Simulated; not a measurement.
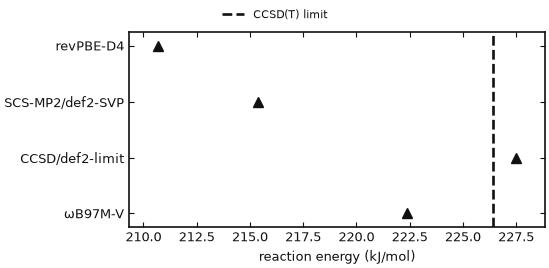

Electronic reaction energy of CH₆ClNSSi (CS[SiH](N)Cl) → HCl (Cl) + CH₅NSSi (CS[Si]N) [singlet] (SMILES in brackets) at several levels (functionals in def2-TZVPP unless a basis is named), isolated molecules at PBE0-D4 triple-zeta geometries, minima by their frequencies, no zero-point or thermal terms. The line is frozen-core CCSD(T) at the basis limit (MP2 extrapolated from triple and quadruple zeta, plus CCSD(T) less MP2 in a smaller set). The distance of SCS-MP2/def2-SVP to the limit includes basis error. The limit lies 8.2 kJ/mol from CCSD(T)/def2-TZVPP, so the line itself is uncertain by a part of that.

### What range do the values span, the line included?

From 210.7 kJ/mol (revPBE-D4) to 227.5 kJ/mol (CCSD/def2-limit).

### Give the values.

| level | kJ/mol | less CCSD(T) limit |
| --- | --- | --- |
| revPBE-D4 | 210.7 | −15.7 |
| SCS-MP2/def2-SVP | 215.4 | −11.0 |
| CCSD/def2-limit | 227.5 | 1.1 |
| ωB97M-V | 222.4 | −4.0 |
| CCSD(T) limit | 226.4 | 0.0 |

Caveats: one conformer of each flexible molecule.
